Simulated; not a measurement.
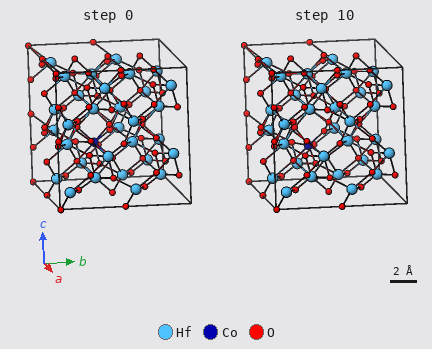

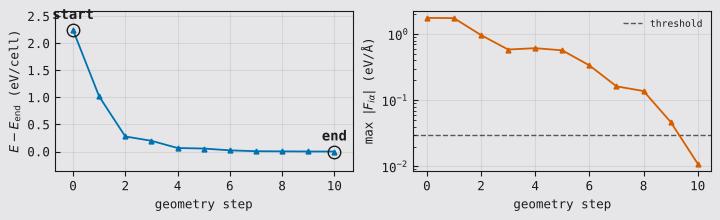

First and last geometry of a relaxation of a defect cell of composition Hf31CoO64, with the history of the run. Style: ball-and-stick. Shown: the cell of the calculation (origin shifted), slightly off an axis.

The calculation used an electronic-structure code, DFT, PBEsol, PAW, plane waves. Settings: plane-wave cutoff 420 eV; k-point mesh 1 × 1 × 1; mesh shifted by (0.25, 0.25, 0.25); collinear spin; atoms relaxed in a fixed cell; force threshold 0.03 eV/Å; at most 80 steps.

Q: What do the curves and the structures tell?

A: It converged. An O atom moves most: 0.37 Å along [1 1 1]. Largest moves by element: O 0.37 Å, Co 0.34 Å, Hf 0.12 Å. The cell stays as it was. Among the contacts that change: Co–O 2.164 → 2.865 Å, Co–O 2.143 → 1.849 Å, Co–O 2.081 → 1.801 Å, Co–O 2.260 → 1.999 Å. Bonds break, among them: Co–O (2.16 → 2.87 Å). Among the angles between lasting bonds that change: O–Co–O 145.6° → 161.4°, O–Co–O 152.3° → 167.3°, O–Co–O 118.7° → 103.9°. After 10 geometry steps the energy has fallen by 2.245 eV per cell of the calculation. The largest force component goes from 1.8 to 0.011 eV/Å. Cost: 35 s on 1 × NVIDIA GB300 Max-Q with 8 threads of Arm Neoverse-V2, peak memory 2.5 GiB.

```tsv
step	E − E(0), meV/atom	largest force component, eV/Å
0	0.00	1.7645
1	-12.79	1.7487
2	-20.49	0.9690
3	-21.32	0.5860
4	-22.71	0.6144
5	-22.81	0.5698
6	-23.15	0.3371
7	-23.32	0.1628
8	-23.35	0.1380
9	-23.38	0.0471
10	-23.38	0.0110
```
